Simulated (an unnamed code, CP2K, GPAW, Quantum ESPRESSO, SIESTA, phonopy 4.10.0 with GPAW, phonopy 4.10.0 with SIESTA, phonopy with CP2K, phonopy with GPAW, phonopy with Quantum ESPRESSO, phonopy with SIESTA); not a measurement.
# K3HO (Pm-3m): frozen phonons in the unit cell, part 2 of 3

Wanted: relaxed cell and Γ modes of K3HO (Pm-3m), from more than one program.

Quantum ESPRESSO 7.5; DFT LDA, plane waves, GBRV ultrasoft pseudopotentials (first level; the others are named where they enter).

So far, highest optical zone-centre mode (no LO-TO term) (cm⁻¹): step 5 (force constants by phonopy, Quantum ESPRESSO LDA (own cell)) 293.

The structure was built from a prototype and need not be the compound's stable phase.

### 7. From forces to phonons, GPAW LDA

Level of this step: DFT LDA, scalar-relativistic, plane waves, GPAW PAW setups (phonopy 4.10.0 with GPAW).

Contents of phonons.py:

```python
import numpy as np
import phonopy

ph = phonopy.load('phonopy_disp.yaml', produce_fc=False, is_nac=False)
f = np.load('forces.npy')
ph.forces = f - f.mean(axis=1, keepdims=True)
ph.produce_force_constants()
ph.symmetrize_force_constants()
ph.run_qpoints([[0, 0, 0]])
print('THz', np.round(ph.qpoints.frequencies[0], 3))
ph.set_irreps([0, 0, 0], degeneracy_tolerance=0.05)
ph.show_irreps()
```

Launch:

```
$ python phonons.py
```

What it wrote:

```text
THz [-5.052 -5.052 -5.052 -0.98  -0.98  -0.98  -0.     0.     0.     6.107
  6.107  6.107  8.812  8.812  8.812]

-------------------------------
  Irreducible representations
-------------------------------
q-point: [0. 0. 0.]
Point group: m-3m
Point group at q-point: m-3m

Original rotation matrices:

     1         2         3         4         5         6
 --------  --------  --------  --------  --------  --------
  1  0  0  -1  0  0   0 -1  0   0  1  0  -1  0  0   1  0  0
  0  1  0   0 -1  0   1  0  0  -1  0  0   0 -1  0   0  1  0
  0  0  1   0  0 -1   0  0  1   0  0 -1   0  0  1   0  0 -1

     7         8         9        10        11        12
 --------  --------  --------  --------  --------  --------
  0  1  0   0 -1  0   1  0  0  -1  0  0   0 -1  0   0  1  0
 -1  0  0   1  0  0   0 -1  0   0  1  0  -1  0  0   1  0  0
  0  0  1   0  0 -1   0  0 -1   0  0  1   0  0 -1   0  0  1

    13        14        15        16        17        18
 --------  --------  --------  --------  --------  --------
 -1  0  0   1  0  0   0  1  0   0 -1  0   0  0  1   0  0 -1
  0  1  0   0 -1  0   1  0  0  -1  0  0   1  0  0  -1  0  0
  0  0 -1   0  0  1   0  0 -1   0  0  1   0  1  0   0 -1  0

    19        20        21        22        23        24
 --------  --------  --------  --------  --------  --------
  0  0  1   0  0 -1   0  0  1   0  0 -1   0  0  1   0  0 -1
  0 -1  0   0  1  0  -1  0  0   1  0  0   0  1  0   0 -1  0
  1  0  0  -1  0  0   0 -1  0   0  1  0  -1  0  0   1  0  0

    25        26        27        28        29        30
 --------  --------  --------  --------  --------  --------
  0  0 -1   0  0  1   0  0 -1   0  0  1   0  0 -1   0  0  1
  1  0  0  -1  0  0   0 -1  0   0  1  0  -1  0  0   1  0  0
  0 -1  0   0  1  0  -1  0  0   1  0  0   0  1  0   0 -1  0

    31        32        33        34        35        36
 --------  --------  --------  --------  --------  --------
  0  0 -1   0  0  1   0  1  0   0 -1  0   1  0  0  -1  0  0
[...]
37        38        39        40        41        42
 --------  --------  --------  --------  --------  --------
[...]
43        44        45        46        47        48
 --------  --------  --------  --------  --------  --------
[...]
Transformation matrix:

 1.000  0.000  0.000
 0.000  1.000  0.000
 0.000  0.000  1.000

Rotation matrices after transformation matrix:

     E         i        C4        S4       C4^2       sgh
 --------  --------  --------  --------  --------  --------
[...]
C4        S4       C4^2       sgh       C2        sgd
 --------  --------  --------  --------  --------  --------
[...]
C4^2       sgh       C2        sgd       C3        S6
 --------  --------  --------  --------  --------  --------
[...]
C2        sgd       C3        S6        C4        S4
 --------  --------  --------  --------  --------  --------
[...]
C3        S6        C2        sgd       C3        S6
 --------  --------  --------  --------  --------  --------
[...]
C4        S4        C3        S6        C4        S4
 --------  --------  --------  --------  --------  --------
[...]
0  1  0   0 -1  0   0  0  1   0  0 -1   0  0  1   0  0 -1
  1  0  0  -1  0  0   1  0  0  -1  0  0   0 -1  0   0  1  0

    C3        S6        C2        sgd       C3        S6
 --------  --------  --------  --------  --------  --------
  0 -1  0   0  1  0  -1  0  0   1  0  0   0 -1  0   0  1  0
  0  0  1   0  0 -1   0  0  1   0  0 -1   0  0 -1   0  0  1
 -1  0  0   1  0  0   0  1  0   0 -1  0   1  0  0  -1  0  0

    C2        sgd       C3        S6        C4        S4
 --------  --------  --------  --------  --------  --------
 -1  0  0   1  0  0   0  1  0   0 -1  0   1  0  0  -1  0  0
  0  0 -1   0  0  1   0  0 -1   0  0  1   0  0 -1   0  0  1
  0 -1  0   0  1  0  -1  0  0   1  0  0   0  1  0   0 -1  0

Character table:

  1 (  -5.052): T1u
    ( 3,   0.0) ( 3, 180.0) ( 1,   0.0) ( 1, 180.0) ( 1, 180.0) ( 1,   0.0)
    ( 1,   0.0) ( 1, 180.0) ( 1, 180.0) ( 1,   0.0) ( 1, 180.0) ( 1,   0.0)
    ( 1, 180.0) ( 1,   0.0) ( 1, 180.0) ( 1,   0.0) ( 0,   0.0) ( 0,   0.0)
    ( 1, 180.0) ( 1,   0.0) ( 0,   0.0) ( 0,   0.0) ( 1,   0.0) ( 1, 180.0)
    ( 0,   0.0) ( 0,   0.0) ( 1, 180.0) ( 1,   0.0) ( 0,   0.0) ( 0,   0.0)
    ( 1,   0.0) ( 1, 180.0) ( 0,   0.0) ( 0,   0.0) ( 1,   0.0) ( 1, 180.0)
    ( 0,   0.0) ( 0,   0.0) ( 1, 180.0) ( 1,   0.0) ( 0,   0.0) ( 0,   0.0)
    ( 1, 180.0) ( 1,   0.0) ( 0,   0.0) ( 0,   0.0) ( 1,   0.0) ( 1, 180.0)

  4 (  -0.980): T2u
    ( 3,   0.0) ( 3, 180.0) ( 1, 180.0) ( 1,   0.0) ( 1, 180.0) ( 1,   0.0)
    ( 1, 180.0) ( 1,   0.0) ( 1, 180.0) ( 1,   0.0) ( 1,   0.0) ( 1, 180.0)
    ( 1, 180.0) ( 1,   0.0) ( 1,   0.0) ( 1, 180.0) ( 0,   0.0) ( 0,   0.0)
    ( 1,   0.0) ( 1, 180.0) ( 0,   0.0) ( 0,   0.0) ( 1, 180.0) ( 1,   0.0)
    ( 0,   0.0) ( 0,   0.0) ( 1,   0.0) ( 1, 180.0) ( 0,   0.0) ( 0,   0.0)
    ( 1, 180.0) ( 1,   0.0) ( 0,   0.0) ( 0,   0.0) ( 1, 180.0) ( 1,   0.0)
    ( 0,   0.0) ( 0,   0.0) ( 1,   0.0) ( 1, 180.0) ( 0,   0.0) ( 0,   0.0)
    ( 1,   0.0) ( 1, 180.0) ( 0,   0.0) ( 0,   0.0) ( 1, 180.0) ( 1,   0.0)

  7 (  -0.000): T1u
[...]
10 (   6.107): T1u
[...]
13 (   8.812): T1u
    ( 3,   0.0) ( 3, 180.0) ( 1,   0.0) ( 1, 180.0) ( 1, 180.0) ( 1,   0.0)
    ( 1,   0.0) ( 1, 180.0) ( 1, 180.0) ( 1,   0.0) ( 1, 180.0) ( 1,   0.0)
    ( 1, 180.0) ( 1,   0.0) ( 1, 180.0) ( 1,   0.0) ( 0,   0.0) ( 0,   0.0)
    ( 1, 180.0) ( 1,   0.0) ( 0,   0.0) ( 0,   0.0) ( 1,   0.0) ( 1, 180.0)
    ( 0,   0.0) ( 0,   0.0) ( 1, 180.0) ( 1,   0.0) ( 0,   0.0) ( 0,   0.0)
    ( 1,   0.0) ( 1, 180.0) ( 0,   0.0) ( 0,   0.0) ( 1,   0.0) ( 1, 180.0)
    ( 0,   0.0) ( 0,   0.0) ( 1, 180.0) ( 1,   0.0) ( 0,   0.0) ( 0,   0.0)
    ( 1, 180.0) ( 1,   0.0) ( 0,   0.0) ( 0,   0.0) ( 1,   0.0) ( 1, 180.0)
```

Numbers from this step:

```yaml
highest_optical_zone_centre_mode_no_lo_to_term: 293.9 cm⁻¹
lowest_optical_zone_centre_mode: -168.5 cm⁻¹
```

No LO-TO term; unit eigenvectors of the mass-weighted matrix. Modes at Γ, with each element's share of the kinetic energy (negative means imaginary):

| mode | frequency (cm⁻¹) | symmetry | H % | O % | K % |
| --- | --- | --- | --- | --- | --- |
| 1 | -168.5 | T1u | 60 | 11 | 29 |
| 2 | -168.5 | T1u | 60 | 11 | 29 |
| 3 | -168.5 | T1u | 60 | 11 | 29 |
| 4 | -32.7 | T2u | 0 | 0 | 100 |
| 5 | -32.7 | T2u | 0 | 0 | 100 |
| 6 | -32.7 | T2u | 0 | 0 | 100 |
| 7 | 0.0 | T1u | 1 | 12 | 87 |
| 8 | 0.0 | T1u | 1 | 12 | 87 |
| 9 | 0.0 | T1u | 1 | 12 | 87 |
| 10 | 203.7 | T1u | 38 | 10 | 51 |
| 11 | 203.7 | T1u | 38 | 10 | 51 |
| 12 | 203.7 | T1u | 38 | 10 | 51 |
| 13 | 293.9 | T1u | 1 | 66 | 32 |
| 14 | 293.9 | T1u | 1 | 66 | 32 |
| 15 | 293.9 | T1u | 1 | 66 | 32 |

The highest optical mode goes from 292.9 cm⁻¹ in the first level to 293.9 cm⁻¹ in the same cell.

### 8. The two compared: Quantum ESPRESSO LDA GBRV ultrasoft 45 (own cell) and GPAW LDA 650

Modes are matched by rank at each shared wavevector, so modes of unlike symmetry can be paired where their order differs.

Worked out from the results:

* root-mean-square difference: 1.35 cm⁻¹
* largest difference: 1.95 cm⁻¹

Mode numbers are those of the first run; the acoustic modes at Γ are left out. Frequencies side by side, by row:

| q (reciprocal lattice) | mode | Quantum ESPRESSO LDA GBRV ultrasoft 45 (own cell) (cm⁻¹) | GPAW LDA 650 (cm⁻¹) |
| --- | --- | --- | --- |
| 0 0 0 | 1 | -166.6 | -168.5 |
| 0 0 0 | 2 | -166.6 | -168.5 |
| 0 0 0 | 3 | -166.6 | -168.5 |
| 0 0 0 | 4 | -34.16 | -32.69 |
| 0 0 0 | 5 | -34.16 | -32.69 |
| 0 0 0 | 6 | -34.16 | -32.69 |
| 0 0 0 | 10 | 204.1 | 203.7 |
| 0 0 0 | 11 | 204.1 | 203.7 |
| 0 0 0 | 12 | 204.1 | 203.7 |
| 0 0 0 | 13 | 292.9 | 293.9 |
| 0 0 0 | 14 | 292.9 | 293.9 |
| 0 0 0 | 15 | 292.9 | 293.9 |

The largest difference on the solved modes is 1.95 cm⁻¹, 0.67 % of the first level's highest frequency.

### 9. Relaxing the cell, SIESTA LDA DZP

A level has its own equilibrium cell, which is sought here; levels that aren't relaxed below take the first one's cell. Strictly confined atomic orbitals (DZP) keep the basis small; forces then carry an error of the basis and a ripple from the real-space grid.

This step: DFT LDA, numerical atomic orbitals (DZP), PseudoDojo norm-conserving pseudopotentials converted to PSML (SIESTA 5.4.2).

Contents of relax.py:

```python
import os
import numpy as np
from ase.io import read, write
from ase.units import Rydberg
from ase.calculators.siesta import Siesta
from ase.calculators.siesta.parameters import Species
from ase.constraints import FixSymmetry
from ase.optimize import BFGS
from ase.filters import FrechetCellFilter

def calculator(label):
    return Siesta(label='siesta', directory=label, command='mpirun -n 2 siesta < PREFIX.fdf > PREFIX.out', xc='PW92', basis_set='DZP',
                  energy_shift=0.02 * Rydberg, mesh_cutoff=800 * Rydberg, spin='non-polarized', pseudo_path=os.path.abspath('pseudo'), symlink_pseudos=True,
                  species=[Species(symbol=e, basis_set='DZP', pseudopotential=e + '.psml') for e in ['H', 'O', 'K']],
                  fdf_arguments={'kgrid.MonkhorstPack': ['6 0 0 0.0', '0 6 0 0.0', '0 0 6 0.0'], 'SCF.DM.Tolerance': 1e-6, 'MaxSCFIterations': 200, 'SCF.MustConverge': True,
                                 'ElectronicTemperature': '0.01 eV', 'SCF.Mixer.Weight': 0.2, 'SCF.Mixer.History': 8, 'Diag.ParallelOverK': True,
                                 'Grid.CellSampling': ['0.5 0.5 0.0', '0.5 0.0 0.5', '0.0 0.5 0.5']})

atoms = read('POSCAR')
atoms.set_constraint(FixSymmetry(atoms, symprec=1e-3))
atoms.calc = calculator('relax')
opt = BFGS(FrechetCellFilter(atoms), trajectory='relax.traj')
if not opt.run(fmax=0.002, steps=80):
    raise RuntimeError('relaxation not converged')
print('cell', atoms.cell.cellpar().round(4), 'volume per atom', round(atoms.get_volume() / len(atoms), 4))
```

Contents of POSCAR:

```
H  O  K 
 1.0000000000000000
     5.0046809000000012    0.0000000000000000    0.0000000000000000
     0.0000000000000000    5.0046809000000012    0.0000000000000000
     0.0000000000000000    0.0000000000000000    5.0046809000000012
 H   O   K  
   1   1   3
Direct
  0.0000000000000000  0.0000000000000000  0.0000000000000000
  0.5000000000000000  0.5000000000000000  0.5000000000000000
  0.5000000000000000  0.5000000000000000  0.0000000000000000
  0.5000000000000000  0.0000000000000000  0.5000000000000000
  0.0000000000000000  0.5000000000000000  0.5000000000000000
```

Launch:

```
$ python relax.py
```

What it wrote:

```text
[clock times left out]
Step          Energy          fmax
BFGS:    0    -2901.817826        0.008533
BFGS:    1    -2901.817829        0.008402
BFGS:    2    -2901.817875        0.003860
BFGS:    3    -2901.817889        0.000048
cell [ 5.0102  5.0102  5.0102 90.     90.     90.    ] volume per atom 25.1531
```

Step by step:

| step | energy less that of the first step (eV) | volume (Å³) |
| --- | --- | --- |
| 1 | 0.0000 | 125.35 |
| 2 | 0.0000 | 125.36 |
| 3 | 0.0000 | 125.95 |
| 4 | -0.0001 | 125.77 |

| conventional cell, symmetrised | before | after | change |
| --- | --- | --- | --- |
| a (Å) | 5.005 | 5.010 | +0.1 % |
| b (Å) | 5.005 | 5.010 | +0.1 % |
| c (Å) | 5.005 | 5.010 | +0.1 % |
| volume (Å³/atom) | 25.07 | 25.15 | +0.3 % |

The relaxed structure:

```cif
data_structure
_symmetry_space_group_name_H-M 'P 1'
_symmetry_Int_Tables_number 1
_cell_length_a 5.0102
_cell_length_b 5.0102
_cell_length_c 5.0102
_cell_angle_alpha 90.000
_cell_angle_beta 90.000
_cell_angle_gamma 90.000
_cell_volume 125.77
loop_
_atom_site_label
_atom_site_type_symbol
_atom_site_fract_x
_atom_site_fract_y
_atom_site_fract_z
_atom_site_occupancy
H1 H 0.00000 0.00000 0.00000 1
O2 O 0.50000 0.50000 0.50000 1
K3 K 0.50000 0.50000 0.00000 1
K4 K 0.50000 0.00000 0.50000 1
K5 K 0.00000 0.50000 0.50000 1
```

Worked out from the results:

```yaml
volume_per_atom: 25.15 Å³
```

Its volume is 0.3 % above that of the first level.

### 10. Displaced cells, SIESTA LDA DZP (own cell)

Contents of forces.py:

```python
import os
import numpy as np
from ase.io import read, write
from ase.units import Rydberg
from ase.calculators.siesta import Siesta
from ase.calculators.siesta.parameters import Species
from glob import glob

def calculator(label):
    return Siesta(label='siesta', directory=label, command='mpirun -n 2 siesta < PREFIX.fdf > PREFIX.out', xc='PW92', basis_set='DZP',
                  energy_shift=0.02 * Rydberg, mesh_cutoff=800 * Rydberg, spin='non-polarized', pseudo_path=os.path.abspath('pseudo'), symlink_pseudos=True,
                  species=[Species(symbol=e, basis_set='DZP', pseudopotential=e + '.psml') for e in ['H', 'O', 'K']],
                  fdf_arguments={'kgrid.MonkhorstPack': ['6 0 0 0.0', '0 6 0 0.0', '0 0 6 0.0'], 'SCF.DM.Tolerance': 1e-6, 'MaxSCFIterations': 200, 'SCF.MustConverge': True,
                                 'ElectronicTemperature': '0.01 eV', 'SCF.Mixer.Weight': 0.2, 'SCF.Mixer.History': 8, 'Diag.ParallelOverK': True,
                                 'Grid.CellSampling': ['0.5 0.5 0.0', '0.5 0.0 0.5', '0.0 0.5 0.5']})

forces = []
for name in sorted(glob('POSCAR-*')):
    atoms = read(name, format='vasp')
    atoms.calc = calculator(name.replace('POSCAR', 'disp'))
    forces.append(atoms.get_forces())
    print(name, 'energy', round(atoms.get_potential_energy(), 6), 'eV  largest force', round(float(abs(forces[-1]).max()), 5), 'eV/A', flush=True)
np.save('forces.npy', np.array(forces))
```

Contents of POSCAR:

```
H  O  K 
 1.0000000000000000
     5.0101851000000002    0.0000000000000000    0.0000000000000000
     0.0000000000000000    5.0101851000000002    0.0000000000000000
     0.0000000000000000    0.0000000000000000    5.0101851000000002
 H   O   K  
   1   1   3
Direct
  0.0000000000000000  0.0000000000000000  0.0000000000000000
  0.5000000000000000  0.5000000000000000  0.5000000000000000
  0.5000000000000000  0.5000000000000000  0.0000000000000000
  0.5000000000000000  0.0000000000000000  0.5000000000000000
  0.0000000000000000  0.5000000000000000  0.5000000000000000
```

Contents of displace.py:

```python
import phonopy
from phonopy.interface.calculator import read_crystal_structure, write_supercells_with_displacements

cell, info = read_crystal_structure('POSCAR', interface_mode='vasp')
ph = phonopy.Phonopy(cell, supercell_matrix=[1, 1, 1], primitive_matrix='P')
ph.generate_displacements(distance=0.02)
write_supercells_with_displacements('vasp', ph.supercell, ph.supercells_with_displacements)
ph.save('phonopy_disp.yaml')
print(len(ph.supercells_with_displacements), 'displaced supercells of', len(ph.supercell), 'atoms')
```

Launch:

```
$ python displace.py
$ python forces.py
```

What it wrote:

```text
POSCAR-001 energy -2901.817885 eV  largest force 0.0082 eV/A
POSCAR-002 energy -2901.816734 eV  largest force 0.11549 eV/A
POSCAR-003 energy -2901.817167 eV  largest force 0.10397 eV/A
```

Worked out from the results:

* net force left over, by displaced cell: 1.00e-5, 1.30e-4, 2.50e-4 eV/Å

The largest force components lie between 0.0082 and 0.12 eV/Å.

### 11. From forces to phonons, SIESTA LDA DZP (own cell)

phonons.py is that of step 7.

Launch:

```
$ python phonons.py
```

What it wrote:

```text
THz [-5.046 -5.046 -5.046 -2.171 -2.171 -2.171 -0.     0.     0.     6.655
  6.655  6.655 11.134 11.134 11.134]

-------------------------------
  Irreducible representations
-------------------------------
q-point: [0. 0. 0.]
Point group: m-3m
Point group at q-point: m-3m

Original rotation matrices:

     1         2         3         4         5         6
 --------  --------  --------  --------  --------  --------
  1  0  0  -1  0  0   0 -1  0   0  1  0  -1  0  0   1  0  0
  0  1  0   0 -1  0   1  0  0  -1  0  0   0 -1  0   0  1  0
  0  0  1   0  0 -1   0  0  1   0  0 -1   0  0  1   0  0 -1

     7         8         9        10        11        12
 --------  --------  --------  --------  --------  --------
[...]
13        14        15        16        17        18
 --------  --------  --------  --------  --------  --------
[...]
37        38        39        40        41        42
[...]
43        44        45        46        47        48
[...]
Transformation matrix:

 1.000  0.000  0.000
 0.000  1.000  0.000
[...]
C2        sgd       C3        S6        C4        S4
[...]
C3        S6        C2        sgd       C3        S6
[...]
C4        S4        C3        S6        C4        S4
[...]
C3        S6        C2        sgd       C3        S6
 --------  --------  --------  --------  --------  --------
[...]
C2        sgd       C3        S6        C4        S4
 --------  --------  --------  --------  --------  --------
[...]
0  0 -1   0  0  1   0  0 -1   0  0  1   0  0 -1   0  0  1
  0 -1  0   0  1  0  -1  0  0   1  0  0   0  1  0   0 -1  0

Character table:

  1 (  -5.046): T1u
    ( 3,   0.0) ( 3, 180.0) ( 1,   0.0) ( 1, 180.0) ( 1, 180.0) ( 1,   0.0)
    ( 1,   0.0) ( 1, 180.0) ( 1, 180.0) ( 1,   0.0) ( 1, 180.0) ( 1,   0.0)
    ( 1, 180.0) ( 1,   0.0) ( 1, 180.0) ( 1,   0.0) ( 0,   0.0) ( 0,   0.0)
[...]
4 (  -2.171): T2u
[...]
7 (  -0.000): T1u
[...]
10 (   6.655): T1u
[...]
13 (  11.134): T1u
[...]
( 0,   0.0) ( 0,   0.0) ( 1, 180.0) ( 1,   0.0) ( 0,   0.0) ( 0,   0.0)
    ( 1, 180.0) ( 1,   0.0) ( 0,   0.0) ( 0,   0.0) ( 1,   0.0) ( 1, 180.0)
```

Worked out from the results:

* highest optical zone-centre mode (no LO-TO term): 371.4 cm⁻¹
* lowest optical zone-centre mode: -168.3 cm⁻¹

No LO-TO term; unit eigenvectors of the mass-weighted matrix. The modes at Γ (shares of kinetic energy by element, %) (negative means imaginary):

| mode | frequency (cm⁻¹) | symmetry | H % | O % | K % |
| --- | --- | --- | --- | --- | --- |
| 1 | -168.3 | T1u | 56 | 10 | 34 |
| 2 | -168.3 | T1u | 56 | 10 | 34 |
| 3 | -168.3 | T1u | 56 | 10 | 34 |
| 4 | -72.4 | T2u | 0 | 0 | 100 |
| 5 | -72.4 | T2u | 0 | 0 | 100 |
| 6 | -72.4 | T2u | 0 | 0 | 100 |
| 7 | 0.0 | T1u | 1 | 12 | 87 |
| 8 | 0.0 | T1u | 1 | 12 | 87 |
| 9 | 0.0 | T1u | 1 | 12 | 87 |
| 10 | 222.0 | T1u | 42 | 8 | 50 |
| 11 | 222.0 | T1u | 42 | 8 | 50 |
| 12 | 222.0 | T1u | 42 | 8 | 50 |
| 13 | 371.4 | T1u | 1 | 70 | 29 |
| 14 | 371.4 | T1u | 1 | 70 | 29 |
| 15 | 371.4 | T1u | 1 | 70 | 29 |

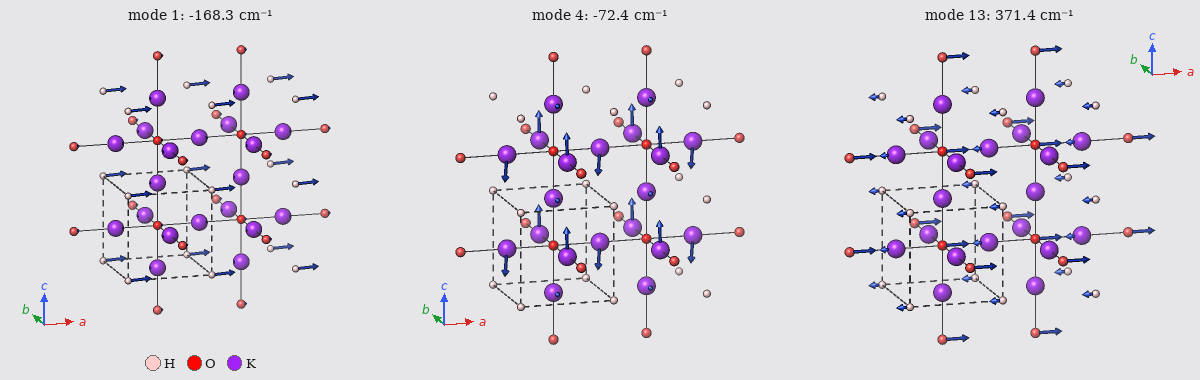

Displacement patterns of modes 1, 4 and 13 at Γ; arrows are exaggerated. 2×1×2 cells are drawn. Some periodic images of atoms are drawn too.

The highest optical mode goes from 293 cm⁻¹ in the first level to 371 cm⁻¹, in a cell 0.3 % larger, far more than the cell should explain.

### 12. Side by side: Quantum ESPRESSO LDA GBRV ultrasoft 45 (own cell) and SIESTA LDA DZP (own cell)

Numbers from this step:

| Property | Result |
| --- | --- |
| root-mean-square difference | 44.6 cm⁻¹ |
| largest difference | 78.55 cm⁻¹ |

Optical modes, paired by symmetry label. Frequencies side by side, by row:

| q (reciprocal lattice) | mode | Quantum ESPRESSO LDA GBRV ultrasoft 45 (own cell) (cm⁻¹) | SIESTA LDA DZP (own cell) (cm⁻¹) |
| --- | --- | --- | --- |
| 0 0 0 | 1 | -166.6 | -168.3 |
| 0 0 0 | 2 | -166.6 | -168.3 |
| 0 0 0 | 3 | -166.6 | -168.3 |
| 0 0 0 | 4 | -34.16 | -72.41 |
| 0 0 0 | 5 | -34.16 | -72.41 |
| 0 0 0 | 6 | -34.16 | -72.41 |
| 0 0 0 | 10 | 204.1 | 222 |
| 0 0 0 | 11 | 204.1 | 222 |
| 0 0 0 | 12 | 204.1 | 222 |
| 0 0 0 | 13 | 292.9 | 371.4 |
| 0 0 0 | 14 | 292.9 | 371.4 |
| 0 0 0 | 15 | 292.9 | 371.4 |

The largest difference on the solved modes is 78.5 cm⁻¹, 27 % of the first level's highest frequency, on a mode that goes from 293 to 371 cm⁻¹.

(Part 2 of 3 ends here.)

[Host names and launcher messages were left out of these logs when they were recorded.]

[Logs are printed without paths, hosts, clocks, repeated set-up lines and the standing remarks that a program may print on its own settings, such as how far it seeks lower states.]

[Hosts, paths, dates, database ids (printed as entryN), source tags and the programs' standing remarks are cut or masked in the printed files.]
